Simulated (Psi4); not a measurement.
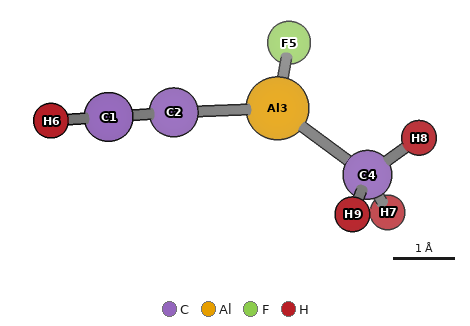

**Figure 1.** The structure (ball-and-stick view, seen at a tilt; atoms are numbered from 1 in the order of the input). Sticks mark near contacts. Bond lengths as drawn: Al–C 1.90 to 1.93 Å, Al–F 1.65 Å, C–C 1.21 Å and C–H 1.07 to 1.09 Å.

**Energy and gradient calculation of C₃H₄AlF (part 1 of 2)**

- system: C₃H₄AlF
- method: r2SCAN/6-311+G**, RKS (Psi4 1.11)

The geometry comes from this level: PBE0-D4/def2-TZVP.

**Log**
```
gradient() will perform analytic gradient computation.

  //>>>>>>>>>>>>>>>>>>>>>>>>>>>>>>>>>>>//
  //       Guess SCF, 3-21g Basis      //
  //<<<<<<<<<<<<<<<<<<<<<<<<<<<<<<<<<<<//

   => Loading Basis Set <=

    Name: 3-21G
    Role: ORBITAL
    Keyword: BASIS

         ---------------------------------------------------------
                           SCF Castup computation
         ---------------------------------------------------------
                                   SCF
                              RKS Reference
                        1 Threads,   1525 MiB Core
         ---------------------------------------------------------

  ==> Geometry <==

    Molecular point group: c1
    Full point group: C1

    Geometry (in Angstrom), charge = 0, multiplicity = 1:

       Center              X                  Y                   Z               Mass
    ------------   -----------------  -----------------  -----------------  -----------------
         C           -0.188518742907     2.570521068515     0.878580000024    12.000000000000
         C           -0.097818742907     1.431921068515     0.479380000024    12.000000000000
         AL           0.003281257093    -0.377678931485    -0.092219999976    26.981538530000
         C           -0.841718742907    -1.861578931485     0.808480000024    12.000000000000
         F            0.882881257093    -0.659678931485    -1.459019999976    18.998403162730
         H           -0.264118742907     3.576821068515     1.224780000024     1.007825032230
         H           -1.562918742907    -2.356278931485     0.150780000024     1.007825032230
         H           -0.104418742907    -2.619178931485     1.090080000024     1.007825032230
         H           -1.367918742907    -1.545478931485     1.711680000024     1.007825032230

  Running in c1 symmetry.

  Rotational constants: A =      0.19873  B =      0.08573  C =      0.06056 [cm^-1]
  Rotational constants: A =   5957.84962  B =   2570.12108  C =   1815.56336 [MHz]
  Nuclear repulsion =  179.125009427369434

  Charge       = 0
  Multiplicity = 1
  Electrons    = 44
  Nalpha       = 22
  Nbeta        = 22

  ==> Algorithm <==

  SCF Algorithm Type is DF.
  DIIS enabled.
  MOM disabled.
  Fractional occupation disabled.
  Guess Type is SAD.
  Energy threshold   = 1.00e-08
  Density threshold  = 1.00e-08
  Integral threshold = 1.00e-12

  ==> Primary Basis <==

  Basis Set: 3-21G
    Blend: 3-21G
    Number of shells: 35
    Number of basis functions: 57
    Number of Cartesian functions: 57
    Spherical Harmonics?: false
    Max angular momentum: 1

  ==> DFT Potential <==

   => LibXC <=

    Version 7.1.2

   => Composite Functional: R2SCAN <=

    r2SCAN Meta-GGA XC Functional  (0.1021/acs.jpclett.0c02405)

    Deriv               =              1
    GGA                 =           TRUE
    Meta                =           TRUE

    Exchange Hybrid     =          FALSE
    MP2 Hybrid          =          FALSE

   => Exchange Functionals <=

    1.0000   XC_MGGA_X_R2SCAN

   => Correlation Functionals <=

    1.0000   XC_MGGA_C_R2SCAN

   => LibXC Density Thresholds  <==

    XC_MGGA_C_R2SCAN:  1.00E-15
    XC_MGGA_X_R2SCAN:  1.00E-11

   => Molecular Quadrature <=

    Radial Scheme          =       TREUTLER
    Pruning Scheme         =           NONE
    Nuclear Scheme         =       TREUTLER

    Blocking Scheme        =         OCTREE
    BS radius alpha        =              1
    Pruning alpha          =              1
    Radial Points          =             75
    Spherical Points       =            302
    Total Points           =         195176
    Total Blocks           =           1514
    Max Points             =            256
    Max Functions          =             53
    Weights Tolerance      =       1.00E-15

   => Loading Basis Set <=

    Name: (3-21G AUX)
    Role: JKFIT
    Keyword: DF_BASIS_SCF

  ==> Integral Setup <==

  DFHelper Memory: AOs need 0.017 GiB; user supplied 0.566 GiB.
  SCF_SUBTYPE=INCORE selected. In-core MEM_DF algorithm will be used.
  Using in-core AOs.

  ==> MemDFJK: Density-Fitted J/K Matrices <==

    J tasked:                   Yes
    K tasked:                    No
    wK tasked:                   No
    Memory [MiB]:               579
    Algorithm:                 Core
    Schwarz Cutoff:           1E-12
    Mask sparsity (%):       5.7248
    Fitting Condition:        1E-10

   => Auxiliary Basis Set <=

  Basis Set: (3-21G AUX)
    Blend: DEF2-UNIVERSAL-JKFIT
    Number of shells: 162
    Number of basis functions: 595
    Number of Cartesian functions: 595
    Spherical Harmonics?: false
    Max angular momentum: 4

  Cached 100.0% of DFT collocation blocks in 0.552 [GiB].

  Minimum eigenvalue in the overlap matrix is 2.3100537376E-03.
  Reciprocal condition number of the overlap matrix is 5.2923292846E-04.
    Using symmetric orthogonalization.

  ==> Pre-Iterations <==

  SCF Guess: Superposition of Atomic Densities via on-the-fly atomic UHF (no occupation information).

   -------------------------
    Irrep   Nso     Nmo
   -------------------------
     A         57      57
   -------------------------
    Total      57      57
   -------------------------

  ==> Iterations <==

                           Total Energy        Delta E     RMS |[F,P]|

   @DF-RKS iter SAD:  -455.38839678624049   -4.55388e+02   0.00000e+00
   @DF-RKS iter   1:  -455.99216189651645   -6.03765e-01   1.53036e-02 DIIS/ADIIS
   @DF-RKS iter   2:  -455.73757197337221    2.54590e-01   1.90055e-02 DIIS/ADIIS
   @DF-RKS iter   3:  -456.27982928270944   -5.42257e-01   6.28552e-03 DIIS/ADIIS
   @DF-RKS iter   4:  -456.34443274455464   -6.46035e-02   2.45802e-03 DIIS/ADIIS
   @DF-RKS iter   5:  -456.35394487840614   -9.51213e-03   8.46138e-04 DIIS/ADIIS
   @DF-RKS iter   6:  -456.35489310684443   -9.48228e-04   1.59696e-04 DIIS/ADIIS
   @DF-RKS iter   7:  -456.35493653744925   -4.34306e-05   4.30158e-05 DIIS
   @DF-RKS iter   8:  -456.35493948096246   -2.94351e-06   4.89910e-06 DIIS
   @DF-RKS iter   9:  -456.35493953135312   -5.03907e-08   9.13526e-07 DIIS
   @DF-RKS iter  10:  -456.35493953348612   -2.13299e-09   6.43146e-08 DIIS
   @DF-RKS iter  11:  -456.35493953349641   -1.02887e-11   1.34024e-08 DIIS
   @DF-RKS iter  12:  -456.35493953349697   -5.68434e-13   1.16436e-09 DIIS
  Energy and wave function converged.

  ==> Post-Iterations <==

   Electrons on quadrature grid:
      Ntotal   =   44.0000016125 ; deviation = 1.612e-06

    Orbital Energies [Eh]
    ---------------------

    Doubly Occupied:

       1A    -55.385527     2A    -24.324035     3A     -9.999706
       4A     -9.978287     5A     -9.969378     6A     -4.060985
       7A     -2.599247     8A     -2.594348     9A     -2.592418
      10A     -1.080495    11A     -0.717486    12A     -0.657396
      13A     -0.516808    14A     -0.415729    15A     -0.377512
      16A     -0.373123    17A     -0.353339    18A     -0.330923
      19A     -0.326697    20A     -0.279076    21A     -0.269728
      22A     -0.263836

    Virtual:

      23A     -0.054474    24A     -0.001851    25A      0.021036
      26A      0.068051    27A      0.111836    28A      0.129209
      29A      0.152712    30A      0.159558    31A      0.168832
      32A      0.217914    33A      0.258981    34A      0.283592
      35A      0.357500    36A      0.379120    37A      0.568441
      38A      0.718796    39A      0.756261    40A      0.770346
      41A      0.818478    42A      0.829061    43A      0.883098
      44A      0.910359    45A      1.008760    46A      1.072996
      47A      1.081196    48A      1.089379    49A      1.122590
      50A      1.217023    51A      1.370183    52A      1.721441
      53A      1.875694    54A      2.014839    55A      2.040986
      56A      2.058761    57A      3.336997

    Final Occupation by Irrep:
              A
    DOCC [    22 ]
    NA   [    22 ]
    NB   [    22 ]

  @DF-RKS Final Energy:  -456.35493953349697

   => Energetics <=

    Nuclear Repulsion Energy =            179.1250094273694344
    One-Electron Energy =                -985.9224911531948692
    Two-Electron Energy =                 397.0637985973429522
    DFT Exchange-Correlation Energy =     -46.6212564050144209
    Empirical Dispersion Energy =           0.0000000000000000
    VV10 Nonlocal Energy =                  0.0000000000000000
    Total Energy =                       -456.3549395334969745

Computation Completed

  //>>>>>>>>>>>>>>>>>>>>>>>>>>>>>>>>>>>//
  //               R2SCAN              //
  //<<<<<<<<<<<<<<<<<<<<<<<<<<<<<<<<<<<//

   => Loading Basis Set <=

    Name: 6-311+G**
    Role: ORBITAL
    Keyword: BASIS

         ---------------------------------------------------------
                                   SCF
                              RKS Reference
                        1 Threads,   1525 MiB Core
         ---------------------------------------------------------

  ==> Geometry <==

    Molecular point group: c1
    Full point group: C1

    Geometry (in Angstrom), charge = 0, multiplicity = 1:

       Center              X                  Y                   Z               Mass
    ------------   -----------------  -----------------  -----------------  -----------------
         C           -0.188518742907     2.570521068515     0.878580000024    12.000000000000
         C           -0.097818742907     1.431921068515     0.479380000024    12.000000000000
         AL           0.003281257093    -0.377678931485    -0.092219999976    26.981538530000
         C           -0.841718742907    -1.861578931485     0.808480000024    12.000000000000
         F            0.882881257093    -0.659678931485    -1.459019999976    18.998403162730
         H           -0.264118742907     3.576821068515     1.224780000024     1.007825032230
         H           -1.562918742907    -2.356278931485     0.150780000024     1.007825032230
         H           -0.104418742907    -2.619178931485     1.090080000024     1.007825032230
         H           -1.367918742907    -1.545478931485     1.711680000024     1.007825032230

  Running in c1 symmetry.

  Rotational constants: A =      0.19873  B =      0.08573  C =      0.06056 [cm^-1]
  Rotational constants: A =   5957.84962  B =   2570.12108  C =   1815.56336 [MHz]
  Nuclear repulsion =  179.125009427369434

  Charge       = 0
  Multiplicity = 1
  Electrons    = 44
  Nalpha       = 22
  Nbeta        = 22

  ==> Algorithm <==

  SCF Algorithm Type is DF.
  DIIS enabled.
  MOM disabled.
  Fractional occupation disabled.
  Guess Type is SAD.
  Energy threshold   = 1.00e-08
  Density threshold  = 1.00e-08
  Integral threshold = 1.00e-12

  ==> Primary Basis <==

  Basis Set: 6-311+G**
    Blend: 6-311+G**
    Number of shells: 70
    Number of basis functions: 142
    Number of Cartesian functions: 147
    Spherical Harmonics?: true
    Max angular momentum: 2

  ==> DFT Potential <==

   => LibXC <=

    Version 7.1.2

   => Composite Functional: R2SCAN <=

    r2SCAN Meta-GGA XC Functional  (0.1021/acs.jpclett.0c02405)

    Deriv               =              1
    GGA                 =           TRUE
    Meta                =           TRUE

    Exchange Hybrid     =          FALSE
    MP2 Hybrid          =          FALSE

   => Exchange Functionals <=

    1.0000   XC_MGGA_X_R2SCAN

   => Correlation Functionals <=

    1.0000   XC_MGGA_C_R2SCAN

   => LibXC Density Thresholds  <==

    XC_MGGA_C_R2SCAN:  1.00E-15
    XC_MGGA_X_R2SCAN:  1.00E-11

   => Molecular Quadrature <=

    Radial Scheme          =       TREUTLER
    Pruning Scheme         =           NONE
    Nuclear Scheme         =       TREUTLER

    Blocking Scheme        =         OCTREE
    BS radius alpha        =              1
    Pruning alpha          =              1
    Radial Points          =             75
    Spherical Points       =            302
    Total Points           =         196182
    Total Blocks           =           1511
    Max Points             =            256
    Max Functions          =            133
    Weights Tolerance      =       1.00E-15

   => Loading Basis Set <=

    Name: (6-311+G** AUX)
    Role: JKFIT
    Keyword: DF_BASIS_SCF

  Computing basis projection from 3-21G to 6-311+G**

  ==> Integral Setup <==

  DFHelper Memory: AOs need 0.103 GiB; user supplied 0.103 GiB.
  SCF_SUBTYPE=INCORE selected. In-core MEM_DF algorithm will be used.
  Using in-core AOs.

  ==> MemDFJK: Density-Fitted J/K Matrices <==

    J tasked:                   Yes
    K tasked:                    No
    wK tasked:                   No
    Memory [MiB]:               105
    Algorithm:                 Core
    Schwarz Cutoff:           1E-12
    Mask sparsity (%):       6.6653
    Fitting Condition:        1E-10

   => Auxiliary Basis Set <=
```

Cost: the Psi4 run behind this (9 atoms in its input) needed 28 s of wall time on one thread of Intel Xeon 6975P-C (Granite Rapids). The host was shared with other jobs.
